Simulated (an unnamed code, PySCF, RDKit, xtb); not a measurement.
# [GaBSiNH6]+: from the formula to a structure, part 2 of 3

Given the formula [GaBSiNH6]+ (charge +1) and nothing else, which arrangement of the atoms is the most stable in the gas at 298.15 K, and what are its properties?

xtb, the unnamed code and PySCF; isolated molecules. Earlier steps stand in the parts before.

**8. Vibrations and thermal terms**

The lowest few in one piece go on as finalists. Harmonic vibrations at PBE-D3(BJ)/def2-SVP test each finalist and give the zero-point energy and the thermal terms. The first, c372a:

File input.yaml:

```yaml
crystal:
  periodic: [false, false, false]
  atoms:
    - {symbol: B, position_ang: [-0.812689, 2.005168, 0.754815]}
    - {symbol: Ga, position_ang: [0.488388, 1.924001, -1.570672]}
    - {symbol: N, position_ang: [-1.819530, 1.236993, 0.139749]}
    - {symbol: Si, position_ang: [-1.561363, -0.399316, -0.553184]}
    - {symbol: H, position_ang: [0.349351, 1.564936, 0.652160]}
    - {symbol: H, position_ang: [-1.000851, 3.066261, 1.299803]}
    - {symbol: H, position_ang: [-2.781621, 1.601410, 0.179947]}
    - {symbol: H, position_ang: [-1.204320, -1.405871, 0.487311]}
    - {symbol: H, position_ang: [-2.701788, -0.756033, -1.444870]}
    - {symbol: H, position_ang: [-0.304268, -0.145807, -1.413642]}
basis:
  gaussian:
    orbitals: def2-SVP
total_charge: 1
hamiltonian:
  xc: {name: PBE}
  dispersion: d3bj
scf:
  lower_state_search: off
phonons: {}
```

Run with:

```bash
dft run input.yaml --threads 2 --pin off --max-ram 4350MiB --events-out events.jsonl --progress --plain --runs-dir runs
```

The program printed, cut to the lines that bear on the results:

```text
Warning: RAYON_NUM_THREADS=2 ignored (pool sized by the plan → 2); use --threads N
Functional definition: PBE
  name "PBE"
[...]
1225 factors; their error is unknown
[...]
mean field -62488.03946472 eV, -2296.3930944141 hartree, gradient 3.8e-6 eV, S^2 0.000000; 0 other end points of the search recorded, 0 dependent functions left out
[...]
reference -62488.03950547 eV, -2296.3930959117 hartree; 31, 31 occupied and 77, 77 virtual orbitals, 1225 factors
[...]
Atom 9 at    -0.304268    -0.145807    -1.413642 Å, force    -0.000003    -0.000050     0.000145 eV/Å
Dipole moment:    -0.110054    -0.020657    -0.122568 e Å
Vibrations: 91.40 146.44 166.08 209.25 284.46 434.51 636.60 669.46 681.28 829.37 864.11 893.37 906.92 942.62 952.12 1107.23 1205.96 1349.91 1937.61 2230.50 2259.63 2332.26 2637.73 3458.72 cm⁻¹, zero-point energy 1.687890 eV
Checks for a lower state left out: stability, starts, cluster_reference, orbital_swaps, neighbouring_geometries, increment
```

Run time: 75 s. Hardware: 2 threads of Arm Neoverse V2, shared host.

**9. c594a is a saddle point: moving off it**

The lowest mode of c594a is imaginary, 34i cm⁻¹. The structure is pushed 0.25 Å along it and relaxed again.

File input.yaml:

```yaml
crystal:
  periodic: [false, false, false]
  atoms:
    - {symbol: B, position_ang: [0.610979, 2.226932, -0.179430]}
    - {symbol: Ga, position_ang: [-1.220206, 0.797021, -0.525564]}
    - {symbol: N, position_ang: [0.047531, 1.802903, -1.404173]}
    - {symbol: Si, position_ang: [-2.953954, -0.589787, 0.439246]}
    - {symbol: H, position_ang: [-0.017028, 1.695247, 0.806441]}
    - {symbol: H, position_ang: [1.531966, 2.940166, 0.079213]}
    - {symbol: H, position_ang: [0.331463, 2.044657, -2.353582]}
    - {symbol: H, position_ang: [-2.458206, -2.001510, 0.142093]}
    - {symbol: H, position_ang: [-2.939834, -0.205458, 1.890887]}
    - {symbol: H, position_ang: [-4.190427, -0.184713, -0.333269]}
basis:
  gaussian:
    orbitals: def2-SVP
hamiltonian:
  xc: {name: PBE}
  dispersion: d3bj
total_charge: 1
relax:
  f_tol: 0.003
scf:
  lower_state_search: off
```

Run with:

```bash
dft run input.yaml --threads 2 --pin off --max-ram 4350MiB --events-out events.jsonl --progress --plain --runs-dir runs
```

The program printed, cut to the lines that bear on the results:

```text
Warning: RAYON_NUM_THREADS=2 ignored (pool sized by the plan → 2); use --threads N
[...]
[... 2 set-up lines as earlier in the session ...]
[...]
1225 factors; their error is unknown
[...]
mean field -62487.39906572 eV, -2296.3695601850 hartree, gradient 1.6e-7 eV, S^2 0.000000; 0 other end points of the search recorded, 0 dependent functions left out
[...]
reference -62487.39910695 eV, -2296.3695616999 hartree; 31, 31 occupied and 77, 77 virtual orbitals, 1225 factors
[...]
Atom 6 at    -0.018483     2.563395    -2.217937 Å, force    -0.000275    -0.000525     0.000635 eV/Å
Atom 7 at    -2.181773    -1.816471     0.687478 Å, force    -0.000981     0.000647     0.000063 eV/Å
Atom 8 at    -3.398841     0.160590     1.669512 Å, force     0.000306    -0.000698    -0.000853 eV/Å
Atom 9 at    -4.004114    -0.675862    -0.631930 Å, force     0.000790    -0.000025     0.000861 eV/Å
Dipole moment:    -0.112967    -0.022877    -0.093898 e Å
Checks for a lower state left out: stability, starts, cluster_reference, orbital_swaps, neighbouring_geometries, increment
```

Wall time 51 s (2 threads of Arm Neoverse V2, shared host).

The energy changes by -0.11 kcal/mol.

**10. Thermal terms of the finalists**

At 298.15 K and 1 atm, ideal gas, rigid rotor and harmonic oscillator:

```
label                      SMILES     spin  point group  lowest mode (cm⁻¹)  zero-point (kcal/mol)  G − E (kcal/mol)
c372a      [BH2][NH][SiH3].[Ga] ‡  singlet           C1                  91                   38.9              18.6
c105b  [H]1[BH][NH][SiH2][GaH]1 ‡  singlet           Cs                 114                   38.2              18.9
c594a     [SiH3][Ga]1[BH2][NH]1 ‡  singlet           Cs                  38                   37.9              17.4
```

Chiral structures get −RT ln 2 for their mirror image.

‡ marks the bonded skeleton alone, with all bonds drawn single: no Lewis structure was assigned that passes a check against the bond lengths.

**11. Last filter: a higher level**

Each finalist gets a single point at CCSD(T)/def2-SVP + MP2/def2-TZVPP - MP2/def2-SVP.

c372a, CCSD(T)/def2-SVP:

File input.yaml:

```yaml
crystal:
  periodic: [false, false, false]
  atoms:
    - {symbol: B, position_ang: [-0.812689, 2.005168, 0.754815]}
    - {symbol: Ga, position_ang: [0.488388, 1.924001, -1.570672]}
    - {symbol: N, position_ang: [-1.819530, 1.236993, 0.139749]}
    - {symbol: Si, position_ang: [-1.561363, -0.399316, -0.553184]}
    - {symbol: H, position_ang: [0.349351, 1.564936, 0.652160]}
    - {symbol: H, position_ang: [-1.000851, 3.066261, 1.299803]}
    - {symbol: H, position_ang: [-2.781621, 1.601410, 0.179947]}
    - {symbol: H, position_ang: [-1.204320, -1.405871, 0.487311]}
    - {symbol: H, position_ang: [-2.701788, -0.756033, -1.444870]}
    - {symbol: H, position_ang: [-0.304268, -0.145807, -1.413642]}
basis:
  gaussian:
    orbitals: def2-SVP
total_charge: 1
correlation:
  method: ccsd_t
  frozen_orbitals: {"N": 1, H: 0, B: 1, Si: 5, Ga: 9}
```

Run with:

```bash
dft run input.yaml --threads 2 --pin off --max-ram 4350MiB --events-out events.jsonl --progress --plain --runs-dir runs
```

The program printed, cut to the lines that bear on the results:

```text
Warning: RAYON_NUM_THREADS=2 ignored (pool sized by the plan → 2); use --threads N
Functional definition: HF
  name "HF"
[...]
1081 factors; integrals over basis functions are off by at most 1.3e-3 eV
[...]
mean field -62429.18911978 eV, -2294.2303841275 hartree, gradient 1.8e-6 eV, S^2 0.000000; 0 other end points of the search recorded, 0 dependent functions left out
16 core orbitals not correlated: weight in the atoms' cores, before any rotation towards them, 1.000 or more for the frozen orbitals, at most 0.000 for the correlated occupied ones
reference -62429.18911978 eV, -2294.2303841275 hartree; 15, 15 occupied and 77, 77 virtual orbitals, 1081 factors
second order -14.79193165 eV of doubles, -0.00000000 eV of singles
cycle   1  -15.24376034 eV  change   -4.5e-1 eV  update   1.1e-1
[...]
cycle   9  -15.95060405 eV  change   -2.6e-5 eV  update   2.6e-5
perturbative correction -0.51136559 eV, -0.0187923387 hartree
Total energy: -62445.65108941 eV, -2294.8353503533 hartree
```

Run time: 9.6 s. Hardware: 2 threads of Arm Neoverse V2, shared host.

**12. c372a at MP2/def2-TZVPP**

Edit input.yaml of step 11 so:

```diff
@@ -14,7 +14,4 @@
 basis:
-  gaussian:
-    orbitals: def2-SVP
+  gaussian: {orbitals: def2-TZVPP}
 total_charge: 1
-correlation:
-  method: ccsd_t
-  frozen_orbitals: {"N": 1, H: 0, B: 1, Si: 5, Ga: 9}
+correlation: {method: mp2, frozen_orbitals: {"N": 1, H: 0, B: 1, Si: 5, Ga: 9}}
```

Run with:

```bash
dft run input.yaml --threads 2 --pin off --max-ram 4350MiB --events-out events.jsonl --progress --plain --runs-dir runs
```

The program printed, cut to the lines that bear on the results:

```text
Warning: RAYON_NUM_THREADS=2 ignored (pool sized by the plan → 2); use --threads N
[... 2 set-up lines as earlier in the session ...]
[...]
1402 factors; integrals over basis functions are off by at most 9.8e-4 eV
[...]
mean field -62441.38664123 eV, -2294.6786347733 hartree, gradient 9.4e-6 eV, S^2 0.000000; 0 other end points of the search recorded, 0 dependent functions left out
16 core orbitals not correlated: weight in the atoms' cores, before any rotation towards them, 1.000 or more for the frozen orbitals, at most 0.000 for the correlated occupied ones
reference -62441.38664123 eV, -2294.6786347733 hartree; 15, 15 occupied and 205, 205 virtual orbitals, 1402 factors
second order -17.26583899 eV of doubles, -0.00000000 eV of singles
Total energy: -62458.65248022 eV, -2295.3131426530 hartree
```

It took 6.3 s on 2 threads of Arm Neoverse V2, shared host.

**13. c105b at CCSD(T)/def2-SVP**

File input.yaml:

```yaml
crystal:
  periodic: [false, false, false]
  atoms:
    - {symbol: B, position_ang: [0.681668, 1.777865, 0.293653]}
    - {symbol: Ga, position_ang: [-2.070359, 1.080815, 0.276032]}
    - {symbol: "N", position_ang: [0.805228, 0.561482, 0.960760]}
    - {symbol: Si, position_ang: [-0.579776, -0.509884, 1.336733]}
    - {symbol: H, position_ang: [-0.488238, 2.149868, -0.070475]}
    - {symbol: H, position_ang: [1.547159, 2.562786, -0.003101]}
    - {symbol: H, position_ang: [1.757178, 0.284538, 1.243355]}
    - {symbol: H, position_ang: [-0.518556, -1.820660, 0.618404]}
    - {symbol: H, position_ang: [-0.828253, -0.653006, 2.804935]}
    - {symbol: H, position_ang: [-3.177298, 1.980865, -0.361582]}
basis:
  gaussian:
    orbitals: def2-SVP
correlation:
  method: ccsd_t
  frozen_orbitals: {"N": 1, H: 0, B: 1, Si: 5, Ga: 9}
total_charge: 1
magnetization:
  spin_polarized: false
  initial_magnetization: 0
```

Run with:

```bash
dft run input.yaml --threads 2 --pin off --max-ram 4350MiB --events-out events.jsonl --progress --plain --runs-dir runs
```

The program printed, cut to the lines that bear on the results:

```text
Warning: RAYON_NUM_THREADS=2 ignored (pool sized by the plan → 2); use --threads N
[... 2 set-up lines as earlier in the session ...]
[...]
1084 factors; integrals over basis functions are off by at most 1.3e-3 eV
[...]
mean field -62428.70139580 eV, -2294.2124606019 hartree, gradient 2.5e-6 eV, S^2 0.000000; 0 other end points of the search recorded, 0 dependent functions left out
16 core orbitals not correlated: weight in the atoms' cores, before any rotation towards them, 1.000 or more for the frozen orbitals, at most 0.000 for the correlated occupied ones
reference -62428.70139580 eV, -2294.2124606019 hartree; 15, 15 occupied and 77, 77 virtual orbitals, 1084 factors
second order -14.82896648 eV of doubles, -0.00000000 eV of singles
cycle   1  -15.17611479 eV  change   -3.5e-1 eV  update   1.1e-1
[...]
cycle   9  -15.86333972 eV  change   -2.5e-5 eV  update   3.0e-5
perturbative correction -0.51862437 eV, -0.0190590939 hartree
Total energy: -62445.08335988 eV, -2294.8144866778 hartree
```

Run time: 9.3 s. Hardware: 2 threads of Arm Neoverse V2, shared host.

**14. The ranking**

Energies in kcal/mol from c372a; G adds the thermal terms to the CCSD(T)/def2-SVP + MP2/def2-TZVPP - MP2/def2-SVP energy.

```
label                      SMILES     spin  PBE-D3(BJ)/def2-SVP  HF/def2-SVP  MP2/def2-SVP  CCSD(T)/def2-SVP + MP2/def2-TZVPP - MP2/def2-SVP     G  share at equilibrium     T1
c372a      [BH2][NH][SiH3].[Ga] ‡  singlet                  0.0          0.0           0.0                                               0.0   0.0               100.0 %  0.014
c105b  [H]1[BH][NH][SiH2][GaH]1 ‡  singlet                 14.4         11.2          10.4                                              13.5  13.8               < 0.1 %  0.014
c594a     [SiH3][Ga]1[BH2][NH]1 ‡  singlet                 16.1         15.1          10.0                                              15.9  14.7               < 0.1 %  0.015
```

‡ marks the bonded skeleton alone, with all bonds drawn single: no Lewis structure was assigned that passes a check against the bond lengths.

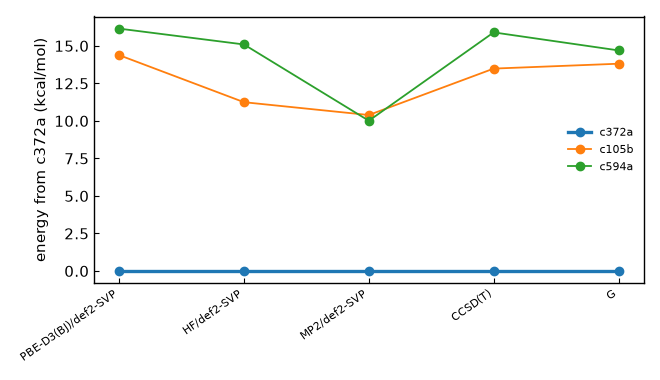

The finalists at each level, measured from c372a.

Lowest found: c372a, `[BH2][NH][SiH3].[Ga]` ‡, a singlet of point group C1. Bond lengths: B1–N3 1.408 Å, N3–Si4 1.796 Å, B1–H5 1.247 Å, B1–H6 1.208 Å, N3–H7 1.030 Å, Si4–H8 1.491 Å, Si4–H9 1.491 Å, Si4–H10 1.544 Å. Some angles: B1–N3–Si4 124.3°, B1–N3–H7 117.3°, Si4–N3–H7 118.2°, N3–B1–H5 116.0°, N3–B1–H6 124.4°, N3–Si4–H8 112.4°, N3–Si4–H9 109.8°, N3–Si4–H10 100.5°, H5–B1–H6 119.5°, H8–Si4–H9 116.0°.

```xyz
10

B    -0.8127    2.0052    0.7548
Ga    0.4884    1.9240   -1.5707
N    -1.8195    1.2370    0.1397
Si   -1.5614   -0.3993   -0.5532
H     0.3494    1.5649    0.6522
H    -1.0009    3.0663    1.2998
H    -2.7816    1.6014    0.1799
H    -1.2043   -1.4059    0.4873
H    -2.7018   -0.7560   -1.4449
H    -0.3043   -0.1458   -1.4136
```

‡ marks the bonded skeleton alone, with all bonds drawn single: no Lewis structure was assigned that passes a check against the bond lengths.

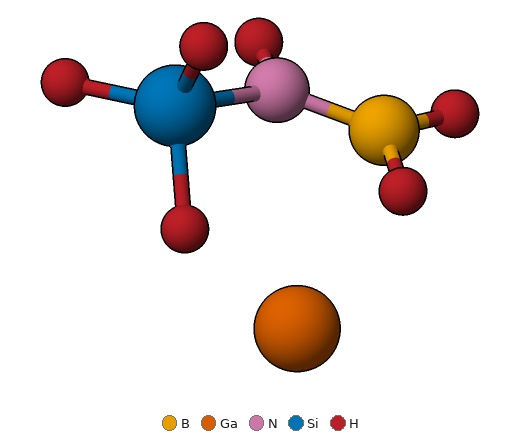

The lowest structure found, seen from a chosen angle (boron amber, gallium orange, nitrogen pink, silicon blue, hydrogen red).

**15. Density, orbitals and dipole (PBE0/def2-TZVPD)**

File input.yaml:

```yaml
basis:
  gaussian: {orbitals: def2-TZVPD}
crystal:
  periodic: [false, false, false]
  atoms:
    - symbol: B
      position_ang: [-0.812689, 2.005168, 0.754815]
    - symbol: Ga
      position_ang: [0.488388, 1.924001, -1.570672]
    - symbol: N
      position_ang: [-1.819530, 1.236993, 0.139749]
    - symbol: Si
      position_ang: [-1.561363, -0.399316, -0.553184]
    - symbol: H
      position_ang: [0.349351, 1.564936, 0.652160]
    - symbol: H
      position_ang: [-1.000851, 3.066261, 1.299803]
    - symbol: H
      position_ang: [-2.781621, 1.601410, 0.179947]
    - symbol: H
      position_ang: [-1.204320, -1.405871, 0.487311]
    - symbol: H
      position_ang: [-2.701788, -0.756033, -1.444870]
    - symbol: H
      position_ang: [-0.304268, -0.145807, -1.413642]
total_charge: 1
hamiltonian: {xc: pbe0}
output: {forces: true, orbitals: {seedname: orbitals}}
```

Run with:

```bash
dft run input.yaml --threads 2 --pin off --max-ram 4350MiB --events-out events.jsonl --progress --plain --runs-dir runs
```

The program printed, cut to the lines that bear on the results:

```text
Warning: RAYON_NUM_THREADS=2 ignored (pool sized by the plan → 2); use --threads N
Functional definition: PBE0
  name "PBE0"
[...]
1370 factors; their error is unknown
[...]
mean field -62502.23171893 eV, -2296.9146501364 hartree, gradient 1.6e-5 eV, S^2 0.000000; 0 other end points of the search recorded, 0 dependent functions left out
[...]
reference -62502.23175645 eV, -2296.9146515153 hartree; 31, 31 occupied and 194, 194 virtual orbitals, 1370 factors
[...]
Atom 5 at    -1.000851     3.066261     1.299803 Å, force     0.075801    -0.408334    -0.220432 eV/Å
Atom 6 at    -2.781621     1.601410     0.179947 Å, force     0.611311    -0.248610    -0.030354 eV/Å
Atom 7 at    -1.204320    -1.405871     0.487311 Å, force    -0.092665     0.213380    -0.235920 eV/Å
Atom 8 at    -2.701788    -0.756033    -1.444870 Å, force     0.242520     0.070364     0.200084 eV/Å
Atom 9 at    -0.304268    -0.145807    -1.413642 Å, force    -0.222878    -0.078909     0.166386 eV/Å
Dipole moment:    -0.054935     0.002872    -0.127406 e Å
```

Wall time 11 s (2 threads of Arm Neoverse V2, shared host); peak memory 0.67 GiB.

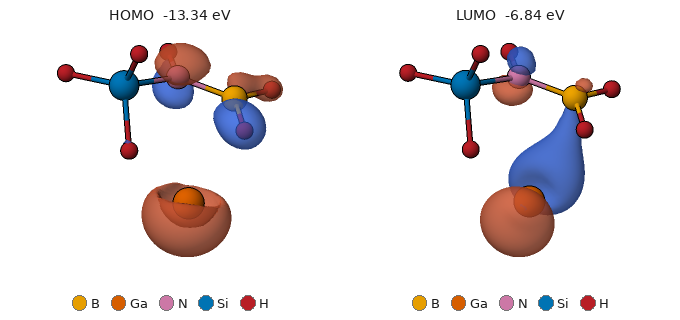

Frontier orbitals of this run, surfaces at ±0.2 Å^-3/2.

**16. Frequencies after a tight-binding relaxation (GFN2-xTB)**

File start.xyz:

```xyz
10
c372a
B     -0.812689     2.005168     0.754815
Ga     0.488388     1.924001    -1.570672
N     -1.819530     1.236993     0.139749
Si    -1.561363    -0.399316    -0.553184
H      0.349351     1.564936     0.652160
H     -1.000851     3.066261     1.299803
H     -2.781621     1.601410     0.179947
H     -1.204320    -1.405871     0.487311
H     -2.701788    -0.756033    -1.444870
H     -0.304268    -0.145807    -1.413642
```

Run with:

```bash
xtb start.xyz --gfn 2 --ohess tight --chrg 1
```

The program printed, cut to the lines that bear on the results:

```text
[...]
         ::                     SUMMARY                     ::
         :::::::::::::::::::::::::::::::::::::::::::::::::::::
         :: total energy              -9.820146685707 Eh    ::
         :: gradient norm              0.000203052226 Eh/a0 ::
         :: HOMO-LUMO gap              4.334866410817 eV    ::
         ::.................................................::
         :: SCC energy                -9.911816431143 Eh    ::
         :: -> isotropic ES            0.130476923691 Eh    ::
         :: -> anisotropic ES          0.000833726916 Eh    ::
         :: -> anisotropic XC         -0.002149417640 Eh    ::
         :: -> dispersion             -0.006645886564 Eh    ::
         :: repulsion energy           0.091669745436 Eh    ::
         :: add. restraining           0.000000000000 Eh    ::
         :: total charge               1.000000000000 e     ::
         :::::::::::::::::::::::::::::::::::::::::::::::::::::
[...]
          | TOTAL ENERGY               -9.820146685707 Eh   |
          | TOTAL ENTHALPY             -9.751340604408 Eh   |
          | TOTAL FREE ENERGY          -9.792684892028 Eh   |
          | GRADIENT NORM               0.000203068459 Eh/α |
[...]
```

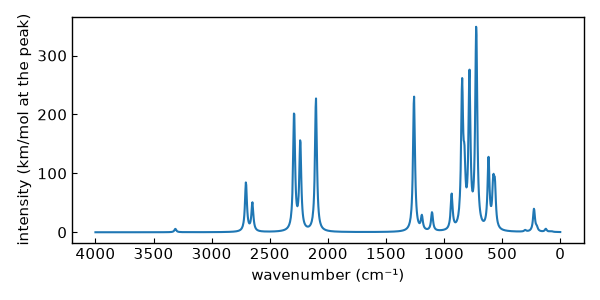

Harmonic infrared spectrum, unscaled, lines broadened by 10 cm⁻¹.

(Part 2 of 3 ends here.)
